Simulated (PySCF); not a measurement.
# C$_{4}$H$_{9}$F$_{2}$Si$_{2}$ (doublet): what the fields show

```yaml
atoms:
  - { symbol: C, position_ang: [2.2506, 0.5076, -0.2796] }
  - { symbol: Si, position_ang: [0.7488, -0.2945, -1.1232] }
  - { symbol: C, position_ang: [-0.6431, -0.5557, 0.1075] }
  - { symbol: C, position_ang: [-1.4606, 0.4086, 0.6238] }
  - { symbol: Si, position_ang: [-1.4606, 2.1892, 0.2839] }
  - { symbol: C, position_ang: [-0.8116, -1.9722, 0.5519] }
  - { symbol: F, position_ang: [0.3547, -2.4692, 1.0714] }
  - { symbol: F, position_ang: [-1.7375, -2.1402, 1.5324] }
  - { symbol: H, position_ang: [2.6376, -0.1294, 0.5108] }
  - { symbol: H, position_ang: [3.0532, 0.6785, -0.9908] }
  - { symbol: H, position_ang: [1.9917, 1.4645, 0.1659] }
  - { symbol: H, position_ang: [1.1263, -1.5919, -1.6960] }
  - { symbol: H, position_ang: [0.2431, 0.5840, -2.1929] }
  - { symbol: H, position_ang: [-2.2159, 0.0853, 1.3369] }
  - { symbol: H, position_ang: [-2.4667, 3.0080, 0.9371] }
  - { symbol: H, position_ang: [-0.5246, 2.8880, -0.5750] }
  - { symbol: H, position_ang: [-1.0923, -2.6487, -0.2742] }
```

Geometry: GFN2-xTB.

Theory: UKS B3LYP, pcH-1 on C F H Si, non-relativistic, mean-field spin-orbit, GIAO (PySCF 2.14.0, density-fitted response routines).

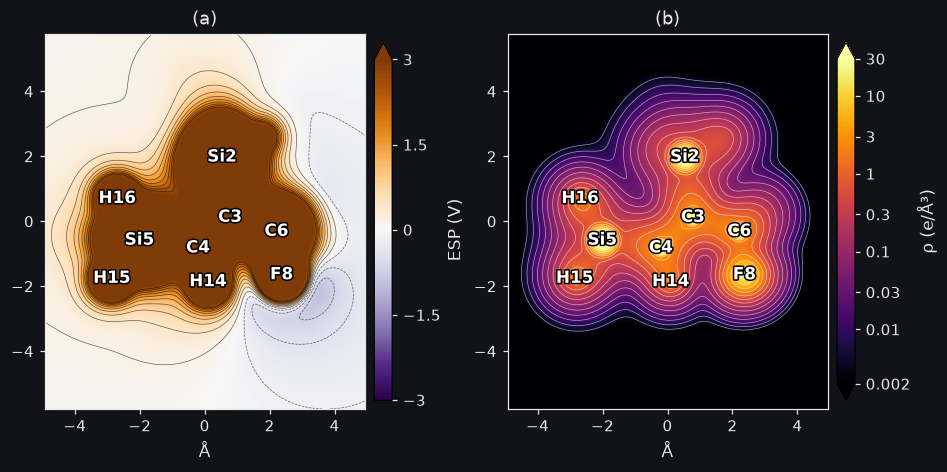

Figure 1. (a) molecular electrostatic potential; (b) total electron density on the plane of atoms C4, Si5 and H16.

Q: What do the fields say about this system?

A:
- The plane passes through Si, C, F and H nuclei.
- C–F (1.36 Å): the density is about 2.2 e/Å³ at the midpoint, with its minimum of 1.8 e/Å³ about 0.5 Å from C.
- C–C (1.37 Å): the density is about 2.1 e/Å³ at the midpoint.
- C–Si (1.81 Å): ρ is about 1 e/Å³ halfway.
- C–H (1.09 Å): ρ at the midpoint is about 2 e/Å³.
- C–C (1.49 Å): ρ at the midpoint is about 1.8 e/Å³.
- In this plane, outside the dense part of the molecule, the potential is most negative (−0.9 V) near F8.

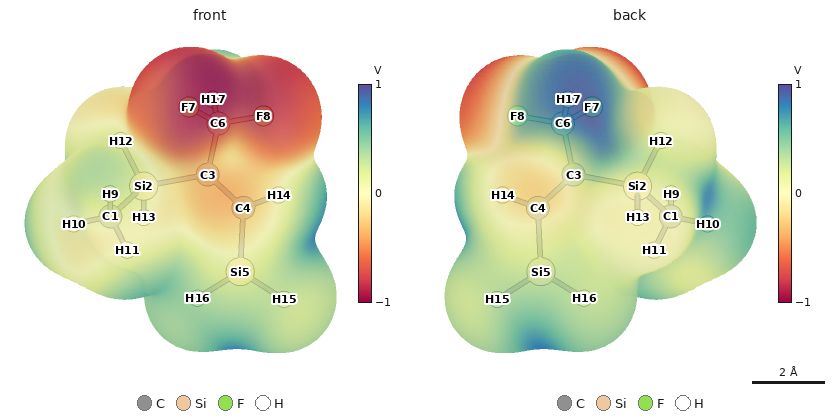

Figure 2. The molecular electrostatic potential painted on the density surface at 0.001 e/bohr³, seen from the front and from behind; the colour scale runs from red (negative) to blue (positive).

Q: Where is the surface potential most negative and most positive?

A: The most negative region (about −0.9 V) lies over F7 and F8, the most positive (about +0.9 V) over Si2 and H17.

Time and hardware: the PySCF run behind this (17 atoms in its input) took 2 min of wall time on one thread of Arm Neoverse V2, with a peak memory of 1.1 GiB. The host was shared with other jobs.
